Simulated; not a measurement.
# (ZnSe)2(CdS)1 [001] superlattice, started as zinc blende: phonon inputs changed, part 2 of 2

Wanted: the effect of changed and faulty phonon settings on (ZnSe)2(CdS)1 [001] superlattice, started as zinc blende.

DFT PBEsol, scalar-relativistic, plane waves, PAW.

So far: The starting structure; Modes at Γ.

The structure was built from a prototype and need not be the compound's stable phase.

## Step 2: Modes at Γ (continued)

Without the LO-TO term. Patterns of degenerate modes are one choice out of their space. The modes at Γ (shares of kinetic energy by element, %):

```
mode  frequency (cm⁻¹)  symmetry  Cd %  S %  Se %  Zn %
   1               0.0  acoustic    26    7    36    30
   2               0.0  acoustic    26    7    36    30
   3               0.0  acoustic    26    7    36    30
   4              52.0        B1    42    3    29    26
   5              52.7        B2    44    6    23    28
   6              67.0        B2    16    1    35    47
   7              69.6        B1     0   14    12    73
   8             130.8        A1    47    0    36    16
   9             154.6        A1     7    7    27    59
  10             177.7        B1    32    0    67     1
  11             206.8        B2     1    1    47    52
  12             209.7        B1     0    0    54    46
  13             209.8        A1     8    4    43    45
  14             211.0        B2     0    0    57    43
  15             216.7        A1     8    0    54    37
  16             259.6        B2    13   85     2     0
  17             270.6        B1     0   75     1    23
  18             283.2        A1     4   81     3    12
```

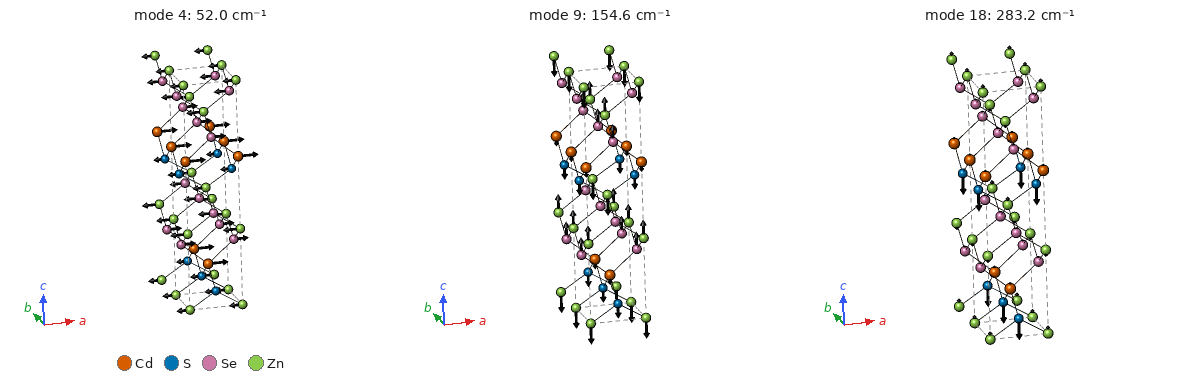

Displacement patterns of modes 4, 9 and 18 at Γ; arrows are exaggerated. 1×2×1 conventional cells are drawn. Some periodic images of atoms are drawn too.

Before it was imposed, the acoustic sum rule was missed by 1.1e-4 eV/Å² and the charge sum rule by 0.011 e. Small misses are needed for a sound result but don't prove that mesh and cutoff are converged. The lowest optical mode is real, 52.0 cm⁻¹.

The log warns of the k mesh: “the force constants stand on the 8×8×8 k-mesh, whose period is 9.27 times the interband length at k = (0.0000, 0.0000, 0.0000), direct gap 0.979 eV, under 14: take them and everything formed from them as unconverged”.

## Step 3: Test: finite displacements in the unit cell alone

The change under test: finite displacements in the unit cell alone. Against the base run the input also has no field response, no Raman tensors and a cap on SCF iterations.

input.yaml reads:

```yaml
crystal:
  lattice:
    - [2.8456250168, 2.8456250168, 0.0]
    - [-2.8238364266, 2.8238364266, 0.0]
    - [2.8347307217, 0.0108942951, 8.6043431778]
  atoms:
    - { symbol: Cd, position: [0.6607017833, 0.3392982167, 0.6785964333] }
    - { symbol: S, position: [0.0727715652, 0.4272284348, 0.8544568696] }
    - { symbol: Se, position: [0.4197694625, 0.0802305375, 0.160461075] }
    - { symbol: Se, position: [0.7580928012, 0.7419071988, 0.4838143976] }
    - { symbol: Zn, position: [0.0004638356, -0.0004638356, -0.0009276713] }
    - { symbol: Zn, position: [0.3382005521, 0.6617994479, 0.3235988959] }
kpoints:
  mp_grid: { grid: [8, 8, 8] }
hamiltonian:
  xc: pbesol
scf:
  occupations: { method: fixed }
  max_iter: 80
output:
  eigenvalues: true
phonons:
  method: fd
```

On the command line:

```
$ dft run input.yaml --threads 8 --pin off --max-ram 14336MiB --backend cpu --events-out ev --progress --plain --runs-dir out
```

Numbers of over 12 decimals in the logs are rounded to 6 here.

The log of the run:

```text
Error: invalid value for `phonons.supercell`: required by the finite-displacement method on a deck with neither qmesh nor qpoints — the diagonal repeat sets the real-space truncation of the force constants; set supercell: [n1, n2, n3], or qmesh: [n1, n2, n3] to solve the wavevectors of that mesh each in its own smallest supercell, or method: dfpt for the supercell-free response
```

The job ended after 0.02 s (8 threads of AMD EPYC 9R45, shared host; peak memory 0.043 GiB).

The input was rejected at the start.

The program's message: “Error: invalid value for `phonons.supercell`: required by the finite-displacement method on a deck with neither qmesh nor qpoints — the diagonal repeat sets the real-space truncation of the force cons …”

The fault put into the input: finite displacements without a supercell.

## Step 4: Outcome

```
highest optical mode at the zone centre (no LO-TO term), base : 283 cm⁻¹
lowest optical zone-centre mode, base                         : 52.0 cm⁻¹
```

What this shows: With finite displacements in the unit cell alone the run was refused at the start: finite displacements without a supercell. With the field response the log warns that the k mesh is coarse for the force constants too, so the frequencies may not be converged. The starting cell was built on a prototype and not taken from a measurement, so the phase need not exist. These are harmonic frequencies at zero temperature: anharmonic shifts, linewidths and thermal expansion are left out.

[Logs are printed without paths, hosts, clocks, repeated set-up lines and the standing remarks that a program may print on its own settings, such as how far it seeks lower states.]

[Hosts, paths, dates, database ids (printed as entryN), source tags and the programs' standing remarks are cut or masked in the printed files.]
